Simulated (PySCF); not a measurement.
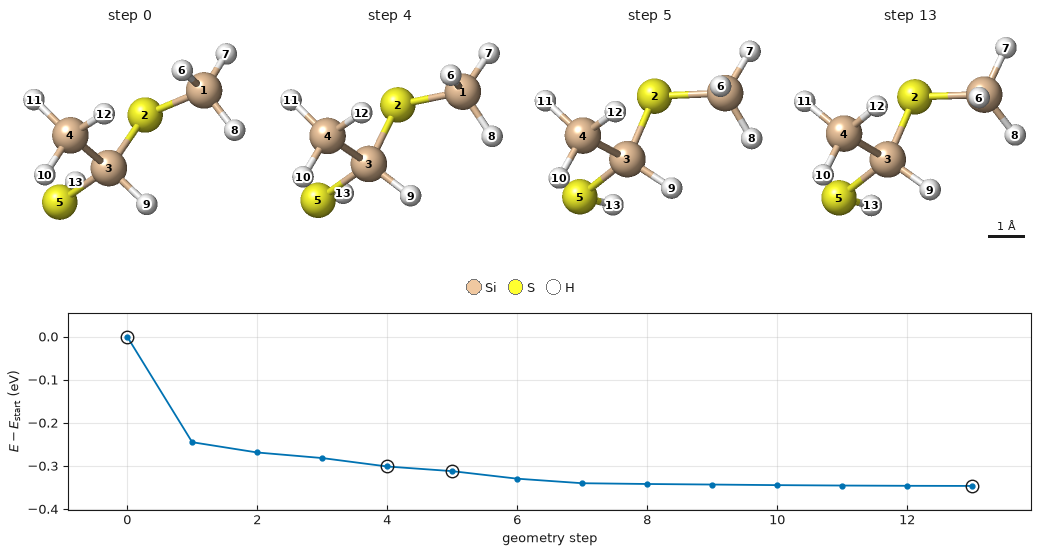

Frames of a relaxation of Si3H8S2, marked on the history of the run. The picture is a ball-and-stick view, seen from a free direction.

The start comes from GFN2-xTB. Its atoms were then displaced at random by about 0.01 Å.

Computed with PBE0-D3(BJ)/def2-SVP geometry optimisation, gas phase (PySCF 2.14.0, density-fitted response routines). 

What happens along the run?

The atom that moves furthest after the best rigid fit is H6 (0.91 Å). By element the largest moves are H 0.91 Å, S 0.61 Å, Si 0.25 Å. Some distances before and after: Si1–H8 1.432 → 1.493 Å, S5–H13 1.300 → 1.352 Å, Si1–H7 1.447 → 1.490 Å, Si3–Si4 2.299 → 2.338 Å. Among the angles between lasting bonds that change: Si1–S2–Si3 104.7° → 97.3°, S2–Si3–S5 103.5° → 110.1°, S5–Si3–H9 105.8° → 111.6°. Among other motions, groups turn about Si3–S5 by about 45°, S2–Si3 by about 25°. After 13 geometry steps the energy has fallen by 0.346 eV. From step 0 to 4: H13 moves most (0.38 Å), energy −0.301 eV. From step 4 to 5: H13 moves most (0.46 Å), energy −0.011 eV. From step 5 to 13: H atoms move most (0.31 Å), energy −0.034 eV.

```
step  E − E(0), eV
   0        0.0000
   1       -0.2449
   2       -0.2688
   3       -0.2817
   4       -0.3013
   5       -0.3121
   6       -0.3296
   7       -0.3401
   8       -0.3419
   9       -0.3432
  10       -0.3446
  11       -0.3455
  12       -0.3461
  13       -0.3464
```

The PBE0-D3(BJ)/def2-SVP geometry optimisation behind this (13 atoms in its input) took 1.7 min of wall time on one thread of Arm Neoverse V2, with a peak memory of 0.56 GiB. The host was shared with other jobs, which can slow a run.
